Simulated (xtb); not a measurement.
# SiNH3OF2 (SMILES N[Si](O)(F)F) at GFN2-xTB

Wanted: a structure relaxation of SiNH3OF2. 

The calculation is run with xtb 6.7.1 later snapshot.

1 further run of the same task is left out (set aside as unsound or not needed).

### 1 Starting point

SiNH3OF2: 8 atoms, total charge 0, spin state singlet. As SMILES, `N[Si](O)(F)F`. The coordinates come from a PBE0-D4/def2-TZVP relaxation. This is one conformer, not always the lowest. The run starts from this shape.

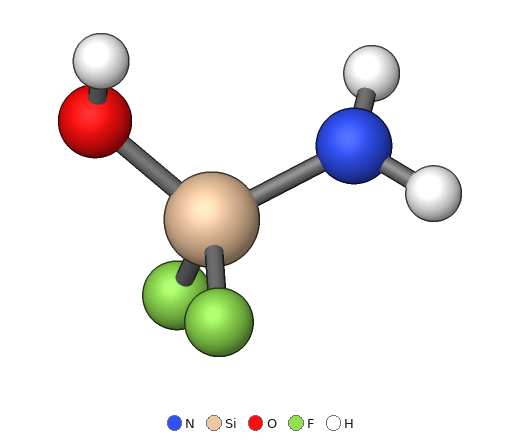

Viewed from a chosen angle; nitrogen blue, silicon light orange, oxygen red, fluorine green, hydrogen white.

### 2 A geometry optimisation at GFN2-xTB

start.xyz

```xyz
8

N     -0.442300     1.046800     0.335400
Si     0.149700    -0.326200    -0.442800
O      0.387300    -1.558900     0.578900
F     -0.787600    -0.930400    -1.563300
F      1.475500     0.124100    -1.183100
H     -1.266000     1.005400     0.911900
H     -0.311700     1.959400    -0.068300
H      0.887300    -1.377200     1.375500
```

Command:

```
$ xtb start.xyz --gfn 2 -o vtight | tee run.log
```

What it wrote:

```text
* xtb version 6.7.1
   ID    Z sym.   atoms
    1    7 N      1
    2   14 Si     2
    3    8 O      3
    4    9 F      4, 5
    5    1 H      6-8

           -------------------------------------------------
          |                Calculation Setup                |
           -------------------------------------------------

          program call               : xtb start.xyz --gfn 2 -o vtight
          coordinate file            : start.xyz
          omp threads                :                     1

           -------------------------------------------------
          |                 G F N 2 - x T B                 |
           -------------------------------------------------

      * Hamiltonian:
        H0-scaling (s, p, d)           1.850000    2.230000    2.230000
        zeta-weighting                 0.500000
      * Dispersion:
        s8                             2.700000
        a1                             0.520000
        a2                             5.000000
        s9                             5.000000
      * Repulsion:
        kExp                           1.500000    1.000000
        rExp                           1.000000
      * Coulomb:
        alpha                          2.000000
        third order                    shell-resolved
        anisotropic                    true
        a3                             3.000000
        a5                             4.000000
        cn-shift                       1.200000
        cn-exp                         4.000000
        max-rad                        5.000000

          ...................................................
          :                      SETUP                      :
          :.................................................:
          :  # basis functions                  29          :
          :  # atomic orbitals                  28          :
          :  # shells                           14          :
          :  # electrons                        32          :
          :  max. iterations                   250          :
          :  Hamiltonian                  GFN2-xTB          :
          :  restarted?                      false          :
          :  GBSA solvation                  false          :
          :  PC potential                    false          :
          :  electronic temp.          300.0000000     K    :
          :  accuracy                    1.0000000          :
          :  -> integral cutoff          0.2500000E+02      :
          :  -> integral neglect         0.1000000E-07      :
          :  -> SCF convergence          0.1000000E-05 Eh   :
          :  -> wf. convergence          0.1000000E-03 e    :
          :  Broyden damping             0.4000000          :
          :  net charge                          0          :
          :  unpaired electrons                  0          :
          ...................................................

 iter      E             dE          RMSdq      gap      omega  full diag
   1    -19.9878121 -0.199878E+02  0.661E+00    8.55       0.0  T
   2    -20.0160355 -0.282234E-01  0.343E+00    8.67       1.0  T
   3    -20.0188712 -0.283567E-02  0.943E-01    8.74       1.0  T
[... 7 lines of this table left out ...]
  11    -20.0195342 -0.480220E-10  0.157E-04    8.56     225.7  T

   *** convergence criteria satisfied after 11 iterations ***

         #    Occupation            Energy/Eh            Energy/eV
      -------------------------------------------------------------
         1        2.0000           -0.8909064             -24.2428
       ...           ...                  ...                  ...
        10        2.0000           -0.5159267             -14.0391
        11        2.0000           -0.5065307             -13.7834
        12        2.0000           -0.5039584             -13.7134
[... 8 lines of this table left out ...]
        21                          0.0776055               2.1118
       ...                                ...                  ...
        28                          1.0297815              28.0218
      -------------------------------------------------------------
                  HL-Gap            0.3147525 Eh            8.5649 eV
             Fermi-level           -0.2583206 Eh           -7.0293 eV

 SCC (total)                   0 d,  0 h,  0 min,  0.003 sec
 SCC setup                      ...        0 min,  0.000 sec (  1.654%)
 Dispersion                     ...        0 min,  0.000 sec (  0.668%)
 classical contributions        ...        0 min,  0.000 sec (  0.156%)
 integral evaluation            ...        0 min,  0.000 sec ( 13.970%)
 iterations                     ...        0 min,  0.002 sec ( 56.429%)
 molecular gradient             ...        0 min,  0.001 sec ( 23.985%)
 printout                       ...        0 min,  0.000 sec (  2.865%)

[... 3 lines left out ...]
         :: total energy             -19.898664462114 Eh    ::
[... 32 lines left out ...]
          :   energy convergence         0.1000000E-06 Eh   :
          :   grad. convergence          0.2000000E-03 Eh/α :
[... 26 lines left out ...]
 * total energy  :   -19.8986645 Eh     change       -0.8337864E-10 Eh
[... 16 lines left out ...]
 * total energy  :   -19.8991907 Eh     change       -0.5262151E-03 Eh
[... 16 lines left out ...]
 * total energy  :   -19.8995297 Eh     change       -0.3389889E-03 Eh
[... 18 lines left out ...]
 * total energy  :   -19.8996196 Eh     change       -0.8994522E-04 Eh
[... 18 lines left out ...]
 * total energy  :   -19.8996787 Eh     change       -0.5911484E-04 Eh
[... 18 lines left out ...]
 * total energy  :   -19.8996970 Eh     change       -0.1828602E-04 Eh
[... 17 lines left out ...]
 * total energy  :   -19.8997082 Eh     change       -0.1120140E-04 Eh
[... 17 lines left out ...]
 * total energy  :   -19.8997207 Eh     change       -0.1252529E-04 Eh
[... 17 lines left out ...]
 * total energy  :   -19.8997302 Eh     change       -0.9436639E-05 Eh
[... 18 lines left out ...]
 * total energy  :   -19.8997477 Eh     change       -0.1749889E-04 Eh
[... 17 lines left out ...]
 * total energy  :   -19.8997539 Eh     change       -0.6208289E-05 Eh
[... 18 lines left out ...]
 * total energy  :   -19.8997620 Eh     change       -0.8111407E-05 Eh
[... 16 lines left out ...]
 * total energy  :   -19.8997642 Eh     change       -0.2180430E-05 Eh
[... 16 lines left out ...]
 * total energy  :   -19.8997652 Eh     change       -0.9962158E-06 Eh
[... 17 lines left out ...]
 * total energy  :   -19.8997654 Eh     change       -0.2172975E-06 Eh
[... 16 lines left out ...]
 * total energy  :   -19.8997657 Eh     change       -0.2815528E-06 Eh
[... 15 lines left out ...]
 * total energy  :   -19.8997657 Eh     change       -0.3440817E-07 Eh
[... 4 lines left out ...]
   *** GEOMETRY OPTIMIZATION CONVERGED AFTER 17 ITERATIONS ***
[... 2 lines left out ...]
 total energy gain   :        -0.0011012 Eh       -0.6910 kcal/mol
[... 15 lines left out ...]
 final structure:
[... 32 lines left out ...]
          |                Final Singlepoint                |
[... 18 lines left out ...]
          :  -> SCF convergence          0.1000000E-05 Eh   :
          :  -> wf. convergence          0.1000000E-03 e    :
[... 10 lines left out ...]
   *** convergence criteria satisfied after 3 iterations ***
[... 16 lines left out ...]
 SCC (total)                   0 d,  0 h,  0 min,  0.002 sec
 SCC setup                      ...        0 min,  0.000 sec ( 12.344%)
 Dispersion                     ...        0 min,  0.000 sec (  0.875%)
 classical contributions        ...        0 min,  0.000 sec (  0.239%)
 integral evaluation            ...        0 min,  0.000 sec ( 20.934%)
 iterations                     ...        0 min,  0.001 sec ( 26.845%)
 molecular gradient             ...        0 min,  0.001 sec ( 35.517%)
 printout                       ...        0 min,  0.000 sec (  2.845%)

         :::::::::::::::::::::::::::::::::::::::::::::::::::::
         ::                     SUMMARY                     ::
         :::::::::::::::::::::::::::::::::::::::::::::::::::::
         :: total energy             -19.899765704223 Eh    ::
         :: gradient norm              0.000083059105 Eh/a0 ::
         :: HOMO-LUMO gap              8.332670790248 eV    ::
         ::.................................................::
         :: SCC energy               -20.017970572376 Eh    ::
         :: -> isotropic ES            0.074874282602 Eh    ::
         :: -> anisotropic ES         -0.000132150729 Eh    ::
         :: -> anisotropic XC         -0.001496367007 Eh    ::
         :: -> dispersion             -0.003928682395 Eh    ::
         :: repulsion energy           0.118204868153 Eh    ::
         :: add. restraining           0.000000000000 Eh    ::
         :: total charge              -0.000000000000 e     ::
         :::::::::::::::::::::::::::::::::::::::::::::::::::::

           -------------------------------------------------
          |                Property Printout                |
           -------------------------------------------------

    * Orbital Energies and Occupations

         #    Occupation            Energy/Eh            Energy/eV
      -------------------------------------------------------------
         1        2.0000           -0.8872696             -24.1438
       ...           ...                  ...                  ...
         4        2.0000           -0.6542681             -17.8035
         5        2.0000           -0.6037082             -16.4277
         6        2.0000           -0.5693171             -15.4919
[... 21 lines of this table left out ...]
        28                          0.9910857              26.9688
      -------------------------------------------------------------
                  HL-Gap            0.3062200 Eh            8.3327 eV
             Fermi-level           -0.2633808 Eh           -7.1670 eV

     #   Z          covCN         q      C6AA      α(0)
     1   7          2.542    -0.390    30.131     8.152
     2  14          3.007     0.682   159.975    27.568
     3   8          1.576    -0.440    21.688     6.284
[... 4 lines of this table left out ...]
     8   1          0.811     0.323     0.654     1.270

 Mol. C6AA /au·bohr⁶  :       1018.572465
 Mol. C8AA /au·bohr⁸  :      35327.386693
 Mol. α(0) /au        :         54.924286

Wiberg/Mayer (AO) data.
largest (>0.10) Wiberg bond orders for each atom

 ---------------------------------------------------------------------------
     #   Z sym  total        # sym  WBO       # sym  WBO       # sym  WBO
 ---------------------------------------------------------------------------
     1   7      3.212 --     2      1.146     6      0.961     7      0.958
     2  14      4.468 --     3      1.197     1      1.146     4      1.062
                             5      1.043
     3   8      2.216 --     2      1.197     8      0.881
     4   9      1.198 --     2      1.062
     5   9      1.174 --     2      1.043
     6   1      0.971 --     1      0.961
     7   1      0.969 --     1      0.958
     8   1      0.896 --     3      0.881
 ---------------------------------------------------------------------------

Topologies differ in total number of bonds
Writing topology from bond orders to xtbtopo.mol

molecular dipole:
                 x           y           z       tot (Debye)
 q only:       -0.140       0.541       1.119
   full:       -0.236       0.658       1.218       3.569
molecular quadrupole (traceless):
                xx          xy          yy          xz          yz          zz
 q only:       -0.216      -3.522       0.834       1.660      -2.771      -0.618
  q+dip:       -0.119      -4.983       1.051       1.641      -3.395      -0.931
   full:        0.077      -5.182       0.799       1.724      -3.901      -0.876

           -------------------------------------------------
          |                Geometry Summary                 |
           -------------------------------------------------

      molecular mass/u    :       99.1122354
   center of mass at/Å    :        0.1701515      -0.3251718      -0.4682273
  moments of inertia/u·Å² :        0.1219977E+03   0.1295484E+03   0.1371108E+03
rotational constants/cm⁻¹ :        0.1381799E+00   0.1301262E+00   0.1229490E+00

 * 7 selected distances

     #   Z          #   Z                                           value/Å
     1   7          2  14                                         1.7038120 (max)
     2  14          3   8                                         1.6029511
     2  14          4   9                                         1.5933238
     2  14          5   9                                         1.5958199
     1   7          6   1                                         1.0054693
     1   7          7   1                                         1.0058934
     3   8          8   1                                         0.9523901 (min)

 * 5 distinct bonds (by element types)

   Z      Z             #   av. dist./Å        max./Å        min./Å
   1 H    7 N           2     1.0056813     1.0058934     1.0054693
   1 H    8 O           1     0.9523901     0.9523901     0.9523901
   7 N   14 Si          1     1.7038120     1.7038120     1.7038120
   8 O   14 Si          1     1.6029511     1.6029511     1.6029511
   9 F   14 Si          2     1.5945719     1.5958199     1.5933238

optimized geometry written to: xtbopt.xyz

           -------------------------------------------------
          | TOTAL ENERGY              -19.899765704223 Eh   |
          | GRADIENT NORM               0.000083059105 Eh/α |
          | HOMO-LUMO GAP               8.332670790248 eV   |
           -------------------------------------------------

------------------------------------------------------------------------
------------------------------------------------------------------------
 total:
 * wall-time:     0 d,  0 h,  0 min,  0.047 sec
 *  cpu-time:     0 d,  0 h,  0 min,  0.047 sec
 * ratio c/w:     1.000 speedup
 SCF:
 * wall-time:     0 d,  0 h,  0 min,  0.003 sec
 *  cpu-time:     0 d,  0 h,  0 min,  0.003 sec
 * ratio c/w:     1.000 speedup
 ANC optimizer:
 * wall-time:     0 d,  0 h,  0 min,  0.037 sec
 *  cpu-time:     0 d,  0 h,  0 min,  0.037 sec
 * ratio c/w:     0.999 speedup
```

Standard error:

```text
normal termination of xtb
```

Wall time 0.058 s (1 thread of Arm Neoverse V2, shared host).

The path in brief:

```
step  energy from the first frame kept (eV)
   0                                 0.0000
   1                                -0.0143
   2                                -0.0235
   3                                -0.0260
   4                                -0.0276
   5                                -0.0281
   6                                -0.0284
   7                                -0.0287
   8                                -0.0290
   9                                -0.0295
  10                                -0.0296
  11                                -0.0299
  12                                -0.0299
  13                                -0.0300
  14                                -0.0300
  15                                -0.0300
  16                                -0.0300
```

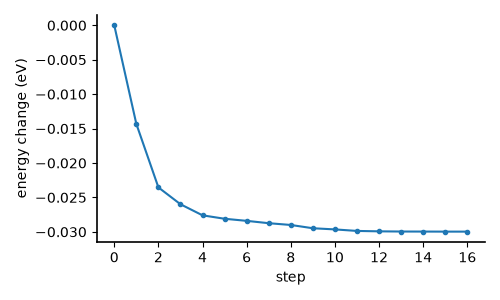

Energy along the run.

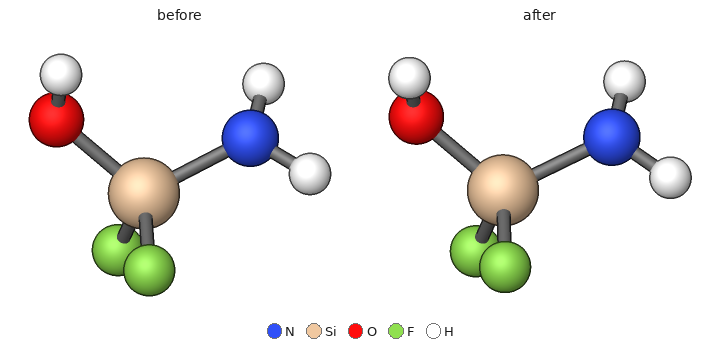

Before and after, at one scale.

After the run. Bond lengths: N1–Si2 1.704 Å, Si2–O3 1.603 Å, Si2–F4 1.593 Å, Si2–F5 1.596 Å, N1–H6 1.005 Å, N1–H7 1.006 Å, O3–H8 0.952 Å. Angles: N1–Si2–O3 113.6°, N1–Si2–F4 116.8°, N1–Si2–F5 106.2°, O3–Si2–F4 103.9°, O3–Si2–F5 112.4°, F4–Si2–F5 103.8°, Si2–N1–H6 119.9°, Si2–N1–H7 119.2°, Si2–O3–H8 121.4°, H6–N1–H7 110.7°.

### 3 Summary of results

Level: GFN2-xTB.

```
                      quantity          value
       total energy at the end   -19.89977 Eh
                 dipole moment         3.57 D
                   HOMO energy      -11.33 eV
                   LUMO energy       -3.00 eV
                 HOMO–LUMO gap        8.33 eV
             dispersion energy  -10.31 kJ/mol
mean polarisability (D4 model)     54.9 bohr³
```

What this shows: At the final geometry: Bond lengths: N1–Si2 1.704 Å, Si2–O3 1.603 Å, Si2–F4 1.593 Å, Si2–F5 1.596 Å, N1–H6 1.005 Å, N1–H7 1.006 Å, O3–H8 0.952 Å. Angles: N1–Si2–O3 113.6°, N1–Si2–F4 116.8°, N1–Si2–F5 106.2°, O3–Si2–F4 103.9°, O3–Si2–F5 112.4°, F4–Si2–F5 103.8°, Si2–N1–H6 119.9°, Si2–N1–H7 119.2°, Si2–O3–H8 121.4°, H6–N1–H7 110.7°. The optimisation took 17 steps and changed the energy by -0.030 eV.
